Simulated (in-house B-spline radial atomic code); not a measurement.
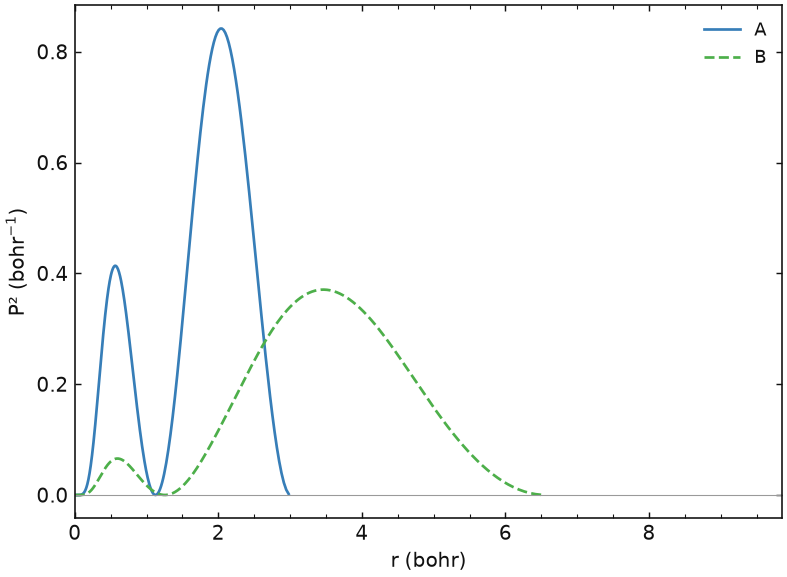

The La³⁺ ion in [Kr] 4d9 5s2 5p6 5f1 (high spin) was computed in two surroundings: the hard spherical wall at 3.01 bohr; the hard spherical wall at 6.57 bohr. Computed with an in-house B-spline radial code: non-relativistic r2SCAN, spin-polarised, spherical fractional occupations, point nucleus, hard spherical wall, basis-set limit.

The plot shows P² of the 5f up orbital in both runs.

**Which curve belongs to which run?**

A is the hard spherical wall at 3.01 bohr (⟨r⟩ = 1.76 bohr, eigenvalue 21.4 eV); B is the hard spherical wall at 6.57 bohr (⟨r⟩ = 3.52 bohr, eigenvalue −10.4 eV). The tighter surroundings squeeze the orbital.

Cost: of two timed runs behind this, the shorter needed 0.11 s of wall time and the longer 0.12 s, on one thread (processor not recorded).
